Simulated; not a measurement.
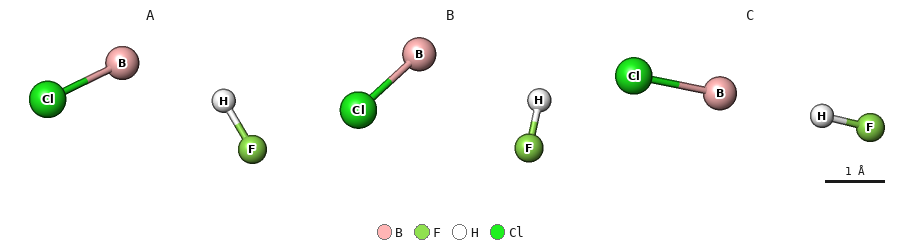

3 geometries from one relaxation of BHClF, in shuffled order. The picture is a ball-and-stick view, seen at a tilt.

The run was meant to prepare an end point of a later path (reaction) calculation, from a guessed geometry; whether the relaxed structure still is that end point isn't judged here.

The calculation used RKS CAM-B3LYP/def2-TZVP. Settings: no spin polarisation; force threshold 0.03 eV/Å; at most 50 steps.

**Put them in the order of the run, from the start to the converged end.**

B, A, C. They are steps 0, 5, 9, at +0.264 eV, +0.140 eV relative to the last. The energy falls by 0.264 eV in 8 accepted moves (9 points after the start). Largest force component: 0.42 eV/Å at the start, 0.012 eV/Å at the end. The line search rejected the trial step at point 1 of the run, counted from 0. The atom that moves furthest after the best rigid fit is the F atom (0.95 Å). Largest moves by element: F 0.95 Å, Cl 0.72 Å, B 0.71 Å, H 0.48 Å. Among the contacts that change: B–Cl 1.702 → 1.681 Å, F–H 0.926 → 0.945 Å. The run took 8 s on 4 threads of Arm Neoverse V1 (shared host), peak memory 0.17 GiB.

Limits of the set-up: the start holds two separate molecules, 2.4 Å apart at their closest, whose relative position is a soft coordinate and is computed without a dispersion correction.
